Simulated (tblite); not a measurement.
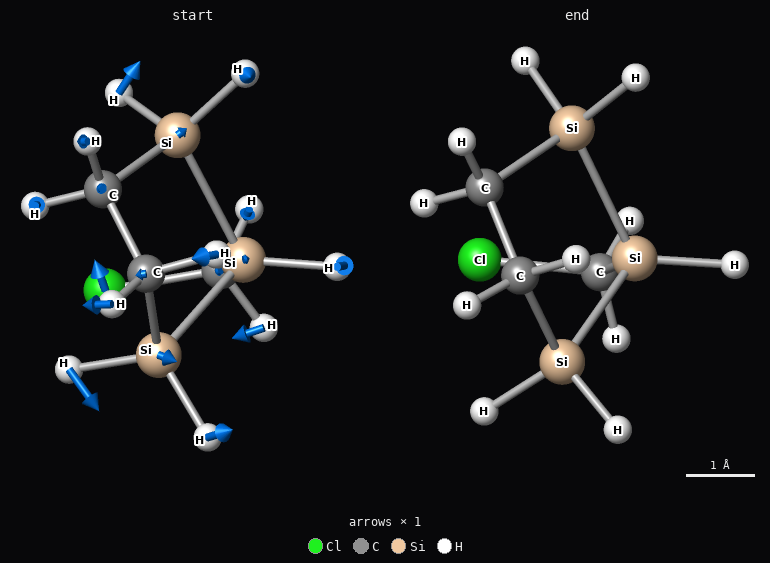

The structure of C3H11ClSi3 before (left) and after (right) a relaxation, at one scale. The blue arrows give the displacements, at their true length.

A ball-and-stick model, seen from a free direction.

Theory: tblite 0.8.0, GFN2-xTB geometry optimisation, gas phase. 

Summarise the run.

The energy falls by 0.736 eV in 109 geometry steps. The atom that moves furthest after the best rigid fit is an H atom (0.77 Å). Largest moves by element: H 0.77 Å, Cl 0.52 Å, Si 0.32 Å, C 0.16 Å. Among the contacts that change: C–Si 1.836 → 1.923 Å, Si–Si 2.254 → 2.333 Å, C–H 1.129 → 1.087 Å, C–C 1.494 → 1.533 Å. Bond angles that change, for instance: C–Si–H 116.8° → 101.8°, Si–Si–H 109.0° → 120.7°, H–Si–H 115.1° → 106.1°. Groups turn about Si–Si by about 25°, C–Si by about 20°, Si–Si by about 20°.

The GFN2-xTB geometry optimisation behind this (18 atoms in its input) took 1.9 s of wall time on one thread of Arm Neoverse N1, with a peak memory of 0.18 GiB. The host was shared with other jobs, which can slow a run.
